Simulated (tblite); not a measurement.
## Frequency calculation of C3H12F2SSi3

The run: frequency calculation of C3H12F2SSi3. Method and program: GFN2-xTB harmonic vibrations, gas phase (tblite 0.8.0).

It belongs to a series of runs on one base structure; here: SiH2 inserted into a C-C bond.

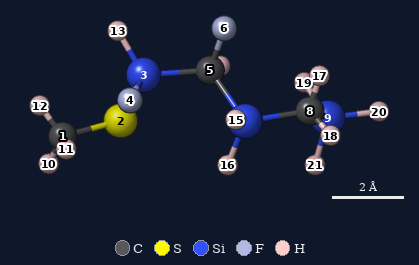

The structure (ball-and-stick view, seen at a tilt; atoms are numbered from 1 in the order of the input).

### The input
```
{"job": {"kind": "ir", "xc": "GFN2-xTB", "basis": "xTB"}, "charge": 0, "multiplicity": 1}
C      4.145801     0.526044    -0.731251
S      2.569246    -0.355107    -0.978510
Si     1.831566    -0.313162     1.021765
F      2.090769     1.181890     1.580722
C     -0.031473    -0.634819     0.942148
F     -0.448940    -1.118534     2.189941
Si    -1.126327     0.893964     0.512224
C     -2.915391     0.292085     0.358988
Si    -3.289963    -0.826778    -1.134509
H      4.567731     0.696115    -1.715400
H      3.957370     1.471479    -0.235098
H      4.815762    -0.089424    -0.140503
H      2.590518    -1.140582     1.940106
H     -0.234409    -1.451008     0.242946
H     -0.968822     1.846357     1.615761
H     -0.618296     1.450884    -0.744950
H     -3.189582    -0.237792     1.271773
H     -3.566411     1.164571     0.310002
H     -2.535443    -2.079347    -1.048743
H     -4.722882    -1.137454    -1.149552
H     -2.929744    -0.122438    -2.366566
```

The first line tells a small driver script what to run in tblite; the rest is the geometry in Å.

Command:
```bash
OMP_NUM_THREADS=1 python <driver script> task.json out
```

### The program's output
```
mode    cm-1     km/mol
  1      14.2      0.10
  2      28.2      1.03
  3      40.2      0.33
  4      42.1      3.72
  5      81.5      0.78
  6      86.8      4.83
  7     107.3      2.68
  8     118.1      0.07
  9     130.6      1.28
 10     157.4      7.61
 11     195.5      3.26
 12     207.6      5.01
 13     257.6     11.78
 14     270.4     23.44
 15     307.5      6.42
 16     457.0     37.51
 17     493.7     17.57
 18     519.9     41.05
 19     527.9     43.58
 20     551.8     32.55
 21     603.7    100.28
 22     640.6    214.53
 23     649.0     75.64
 24     682.4    146.35
 25     703.3     68.30
 26     724.0      7.50
 27     742.8    220.86
 28     755.3    218.04
 29     777.8    101.61
 30     789.2    260.00
 31     794.6    284.76
 32     802.6    526.63
 33     825.9     17.66
 34     847.3    161.92
 35     949.1      0.40
 36     961.5      2.43
 37     985.7     27.14
 38    1019.5      2.99
 39    1071.0     91.33
 40    1136.5    103.35
 41    1258.8      7.85
 42    1321.6      2.18
 43    1449.2      0.41
 44    1450.2      4.56
 45    1456.8      7.82
 46    2238.3    315.44
 47    2245.2    318.38
 48    2250.3    143.57
 49    2256.2    247.65
 50    2261.6    445.11
 51    2363.0    235.42
 52    2925.4     32.34
 53    2975.2     29.11
 54    2985.9     20.41
 55    3041.8      6.44
 56    3052.9      4.68
 57    3066.8      1.31
```

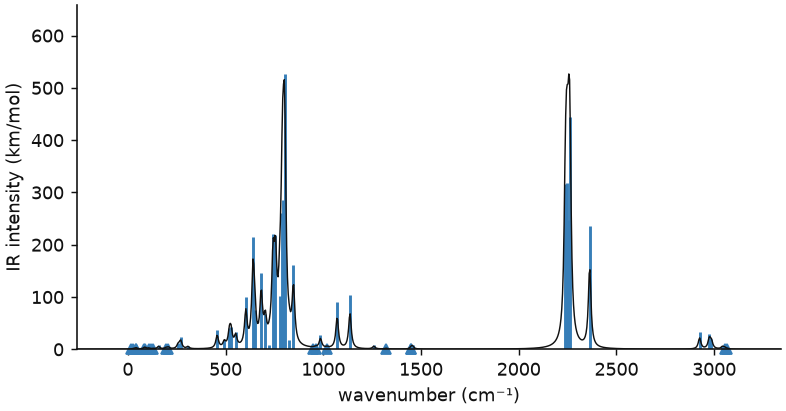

Harmonic infrared spectrum, unscaled: sticks (degenerate modes added up, dark ones marked on the axis) with a Lorentzian envelope of 16 cm⁻¹ full width, scaled to the tallest stick. 57 modes from 14 to 3067 cm⁻¹, none imaginary. The strongest line is at 803 cm⁻¹ (527 km/mol).

### Summary

```json
{"quantity": "outcome", "value": "converged"}
{"quantity": "total energy", "value": "−830.0685 eV"}
{"quantity": "zero-point energy", "value": "85.2830 kcal/mol"}
{"quantity": "hardware", "value": "1 CPU thread, shared host"}
{"quantity": "wall time", "value": "2.3 s"}
{"quantity": "peak memory", "value": "0.18 GiB"}
```

Hardware used: one thread of Arm Neoverse N1. The machine was shared with other jobs.
